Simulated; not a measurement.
Single-point calculation, with input and output: ZrTiN2

- system: ZrTiN2 (P6/mmm, 4 atoms in the cell)
- method: DFT, PBE, plane waves, PAW, no spin polarisation

The structure was made by a generator, so it may or may not be a known phase. Figures and captions count atoms from 1; the log counts them from 0 in places.

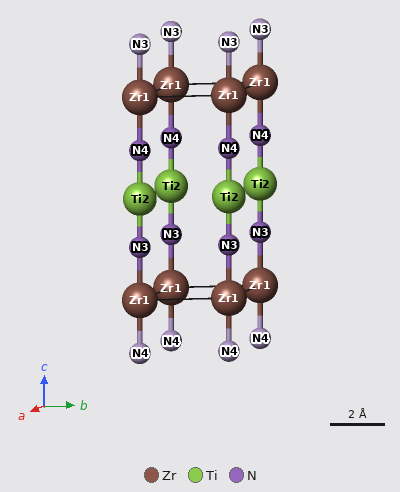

Figure 1. The structure (ball-and-stick view of the cell of the calculation, seen slightly off an axis; neighbours outside the cell are drawn fainter; atoms are numbered from 1 in the order of the input). An atom can appear more than once, as a periodic image. Near neighbours in the periodic cell (some may lie outside the picture): Zr has 2 N at 2.02 Å; Ti has 2 N at 1.84 Å; N has 1 Ti at 1.84 Å and 1 Zr at 2.02 Å.

## Key numbers

- outcome: converged
- space group (tolerance 0.01 Å): P6/mmm (191)
- electrons treated: 34
- free energy: −7448.9414 eV
- Fermi energy: 6.835 eV
- gap on the k-point mesh: none (metallic)
- pressure: 0.01 GPa
- largest force (length of the vector): 0.002 eV/Å
- hardware: 1 thread of AMD EPYC (Zen 5), 32 GiB of memory available, shared host
- wall time: 5.8 s
- peak memory: 0.64 GiB

Settings chosen away from the usual ones: basis.ecutwfc set to 550 eV (from 420).

## The input
```yaml
crystal:
  lattice:
    - [3.4052807119, 0.0, 0.0]
    - [-1.702640356, 2.9490596035, 0.0]
    - [0.0, 0.0, 7.7392787322]
  atoms:
    - { symbol: Zr, position: [0.0, 0.0, 0.0] }
    - { symbol: Ti, position: [0.0, 0.0, 0.5] }
    - { symbol: "N", position: [0.0, 0.0, 0.2616182098] }
    - { symbol: "N", position: [0.0, 0.0, 0.7383817902] }
basis:
  ecutwfc: "550 eV"
kpoints:
  mp_grid: { grid: [18, 18, 6] }
hamiltonian:
  xc: pbe
scf:
  occupations: { method: gaussian, width: 0.1 }
output:
  forces: true
  eigenvalues: true
  stress: true
```

Launch command:
```bash
dft run input.yaml --threads 1 --pin off --max-ram 2560MiB --backend cpu --events-out ev --progress --plain --runs-dir out
```

## Output
```
Engine: dft, x86_64-unknown-linux-gnu
Pseudopotentials: kind: paw
Pseudopotential: Zr, paw, valence charge 12, recommended cutoff 420 eV (normal), Zr.paw
Pseudopotential: Ti, paw, valence charge 12, recommended cutoff 420 eV (normal), Ti.paw
Pseudopotential: N, paw, valence charge 5, recommended cutoff 420 eV (normal), N.paw
Functional definition: PBE
  parameter kappa = 0.804
  parameter beta = 0.06672455060314922
  exchange = pbe_x(kappa = kappa, mu = beta*pi^2/3)
  correlation = pbe_c(beta = beta)
Crystal: 4 atoms, lattice volume = 77.721 Å³
Basis set: ecut = 550 eV, 2321 PW (Γ), exchange–correlation on 54×54×120 points (8 copies of the dense FFT grid, shifted against one another)
Bands: 21, of which v1, the nominal top of the filled ones, is band 17 counted from 1 (16 counted from 0)
Symmetry: 24 space group operations
Space group: P6/mmm (ITA 191), of the structure as read, at distance tolerance 4.3e-5 Å
k-points: 148 of 1944
Non-local potential: Zr, projectors of the file, l = 0: 3, l = 1: 2, l = 2: 2, l = 3: 2
Non-local potential: Ti, projectors of the file, l = 0: 3, l = 1: 2, l = 2: 3, l = 3: 1
Non-local potential: N, projectors of the file, l = 0: 2, l = 1: 2, l = 2: 1
PAW form: soft (Blöchl's): semilocal exchange-correlation on the pseudo side does not see the compensation charge
PAW one-centre angular grid: Zr, 590 points (default); XC on 64 Gauss nodes
PAW one-centre angular grid: Ti, 590 points (default); XC on 64 Gauss nodes
PAW one-centre angular grid: N, 110 points (default); XC on 64 Gauss nodes
Initial density: superposition of atomic densities (neutral atoms: chi_scale 0, normalization atom), corrected by the library's trained network
Initial wavefunctions: pseudopotential atomic-orbital guess
Functional: x = pbe(κ = 0.804, μ = 0.2195149727645171), c = pbe(β = 0.06672455060314922)
SCF iter   1: F=—  HF=-7449.068220 eV  |F-HF|=—  |Δ(HF+E_count)|=         —  Δρ=3.17e-2  dr2=1.28e0  ethr=1.77e-3  ⟨swp⟩=4.3  Hψ=13665  notcnv=0
preconditioner: auto → Kerker (q_TF=auto, 2.377 Å⁻¹)  [metal: Δε(μ)=0.007 eV  Ē_g=4.948 eV  σ=0.100 eV  W_gap=0.04  n_scr=22 (ndim 8)  ℏωp=17.9 eV  f_vac=0.000  D(μ)=5.25/eV (n_scr^D=50)]
SCF iter   2: F=—  HF=-7448.956584 eV  |F-HF|=—  |Δ(HF+E_count)|=   1.12e-1  Δρ=1.12e-2  dr2=1.31e-1  ethr=1.77e-3  ⟨swp⟩=1.2  Hψ=4345  notcnv=0
SCF iter   3: F=—  HF=-7448.941624 eV  |F-HF|=—  |Δ(HF+E_count)|=   1.50e-2  Δρ=1.91e-3  dr2=4.55e-3  ethr=3.86e-4  ⟨swp⟩=2.0  Hψ=3493  notcnv=0  defer=1
SCF iter   4: F=—  HF=-7448.941482 eV  |F-HF|=—  |Δ(HF+E_count)|=   1.42e-4  Δρ=6.55e-4  dr2=3.75e-4  ethr=1.34e-5  ⟨swp⟩=2.0  Hψ=3519  notcnv=0  defer=1
SCF iter   5: F=—  HF=-7448.941541 eV  |F-HF|=—  |Δ(HF+E_count)|=   5.95e-5  Δρ=1.37e-4  dr2=1.73e-5  ethr=1.10e-6  ⟨swp⟩=2.6  Hψ=4835  notcnv=0  defer=1
SCF iter   6: F=—  HF=-7448.941445 eV  |F-HF|=—  |Δ(HF+E_count)|=   9.61e-5  Δρ=3.95e-5  dr2=1.57e-6  ethr=5.10e-8  ⟨swp⟩=2.2  Hψ=4495  notcnv=0  defer=1
SCF iter   7: F=—  HF=-7448.941446 eV  |F-HF|=—  |Δ(HF+E_count)|=   9.01e-7  Δρ=1.43e-5  dr2=1.95e-7  ethr=4.61e-9  ⟨swp⟩=2.2  Hψ=4779  notcnv=0  defer=1
SCF iter   8: F=-7448.941446 eV  HF=-7448.941446 eV  |F-HF|=1.35e-8  |Δ(HF+E_count)|=   8.93e-8  Δρ=3.50e-6  dr2=2.15e-8  ethr=2.94e-10  ⟨swp⟩=4.8  Hψ=11234  notcnv=0
SCF 1 converged in 8 iterations: F = -7448.941446 eV  dr2 = 2.15e-8
  greatest PAW one-centre occupation: 0.999 electrons in one spin orbital (limit 2), on the Ti atom at site 1 (counted from 0), in its partial waves of l = 0
```

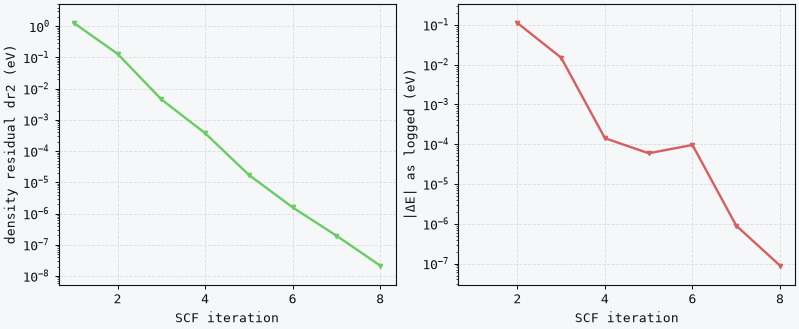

Figure 2. Convergence of the self-consistent field: density residual dr2 and size of the energy change against the SCF iteration. The residual falls at every step.

```
SCF converged after 8 iterations
Free energy (F): -7448.941446 eV
Harris-Foulkes:  -7448.941446 eV  (|F-HF|=1.35e-8)
Internal energy: -7448.917435 eV  (E = F + TS)
E sigma→0 (E₀):  -7448.929441 eV
Entropy (-TS):   -0.024011 eV (-6.003 meV/atom)
Fermi energy:    6.835135 eV
--- Per-component energies (eV) ---
  E_band       = -409.310230
  E_kinetic    = 855.160691
  E_local      = -2476.836685  (includes V_loc(G=0)·N_el)
  E_nonlocal   = 180.031691
  E_hartree    = 888.759071
  E_xc         = -374.023766
  E_vxc        = -458.265355  (∫ρ·V_xc dr)
  E_paw        = -4254.212063  (= ΣΔE_a)
  E_vpaw       = -286.916065  (= ΣTr[D̂ρ^β])
  E_aug_tail   = 0.000033  (compensation charges beyond the density's cutoff)
  E_ewald      = -2267.796406
  E_smearing   = -0.024011  (= −TS)
  E_closure    = -0.000000  (closes the sum)
  Σ components = -7448.941446   (vs F -7448.941446, Δ=0.00e0)
--- Forces (eV/Å), atoms counted from 1 ---
  atom   1  Zr    -0.00000000     0.00000000     0.00000000
  atom   2  Ti    -0.00000000     0.00000000     0.00000000
  atom   3  N     -0.00000000    -0.00000000    -0.00209520
  atom   4  N      0.00000000     0.00000000     0.00209520
  max |Σ_I F_I| component: 1.60e-29 eV/Å
--- Stress (GPa, compression-positive) ---
       -0.005362      -0.000000       0.000000
       -0.000000      -0.005362       0.000000
        0.000000       0.000000       0.028717
  P = ⅓ Tr σ = 0.0060 GPa (0.060 kbar)
--- Band table (eV; the first three rows and the last of 148) ---
  k-point 0: bands = ["-50.0056", "-41.7158", "-26.3717", "-26.3717", "-26.0748", "-19.7942", "-19.6529", "-19.6529", "-6.2686", "-4.6442", "2.5827", "4.1480", "4.9739", "5.6143", "5.6143", "6.7552", "7.2260", "7.2260", "7.8111", "7.8111", "8.2886"]
  k-point 1: bands = ["-50.0056", "-41.7158", "-26.3717", "-26.3717", "-26.0748", "-19.7946", "-19.6529", "-19.6529", "-6.1818", "-4.7860", "2.8473", "4.1561", "4.9606", "5.6787", "5.6787", "6.4151", "7.0414", "7.0414", "7.8120", "7.8120", "8.2875"]
  k-point 2: bands = ["-50.0056", "-41.7158", "-26.3717", "-26.3717", "-26.0747", "-19.7954", "-19.6529", "-19.6529", "-5.9337", "-5.1382", "3.5577", "4.1730", "4.9331", "5.5711", "5.8603", "5.8603", "6.6660", "6.6660", "7.8139", "7.8139", "8.2851"]
  k-point 147: bands = ["-49.9940", "-41.6665", "-26.4399", "-26.4399", "-26.0588", "-19.9356", "-19.9356", "-19.7276", "-5.0872", "-5.0368", "4.4982", "4.4982", "4.5365", "4.5365", "4.8078", "4.8913", "7.5675", "7.5675", "7.5861", "7.5861", "10.2486"]
```

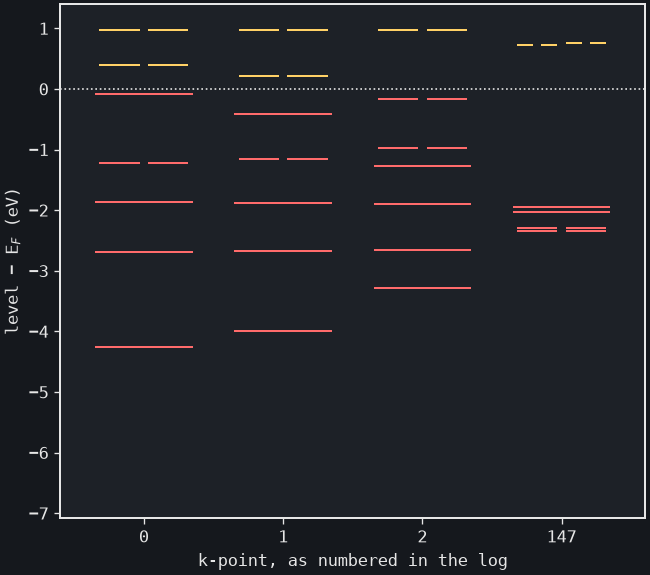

Figure 3. Kohn–Sham levels near the Fermi level (dotted) at the few k-points that the log prints; levels within 0.02 eV of each other stand side by side. The system is metallic on the full mesh.
